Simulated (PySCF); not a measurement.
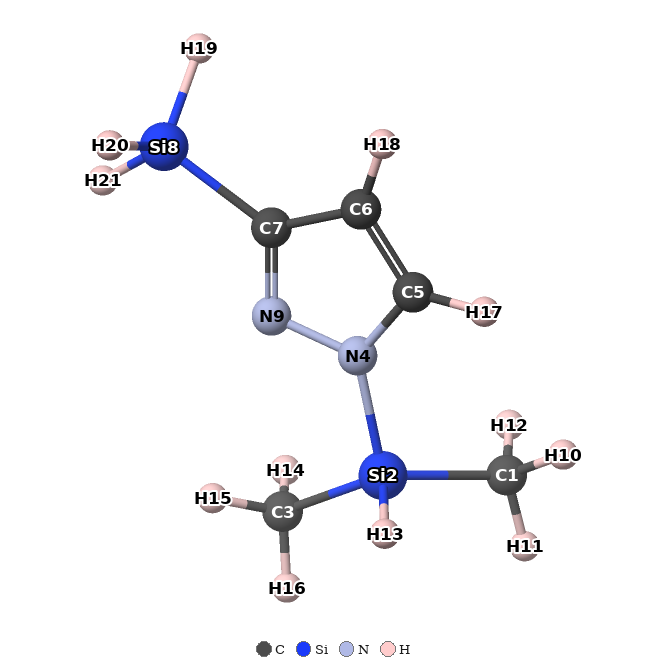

The computed structure is the end point of a GFN2-xTB optimisation. No frequency run is at hand to confirm it as a minimum. Electric field gradients from the ground-state density, PBE0/pcSseg-1 (PySCF 2.14.0), non-relativistic apart from any core potentials.

Give the largest field-gradient component, the quadrupole coupling constant and the asymmetry for 14N at N4 (Q = 20.44 mb), 14N at N9 (Q = 20.44 mb), 2H at H10 (Q = 2.86 mb), 2H at H11 (Q = 2.86 mb).

| atom | V_zz (a.u.) | e²qQ/h (MHz) | η |
| --- | --- | --- | --- |
| N4 | 0.555 | 2.67 | 0.63 |
| N9 | −1.094 | −5.25 | 0.50 |
| H10 | 0.325 | 0.218 | 0.01 |
| H11 | 0.327 | 0.220 | 0.01 |

The geometry is semi-empirical. Around Si such bond lengths and angles can be off by a tenth of an ångström or more and by several degrees, and values that hang on the shape move with them.

Timing: the PBE0/pcSseg-1 NMR shielding run behind this (21 atoms in its input) took 40 s of wall time on one thread of Arm Neoverse V2, with a peak memory of 1 GiB. The host was shared with other jobs, which can slow a run.
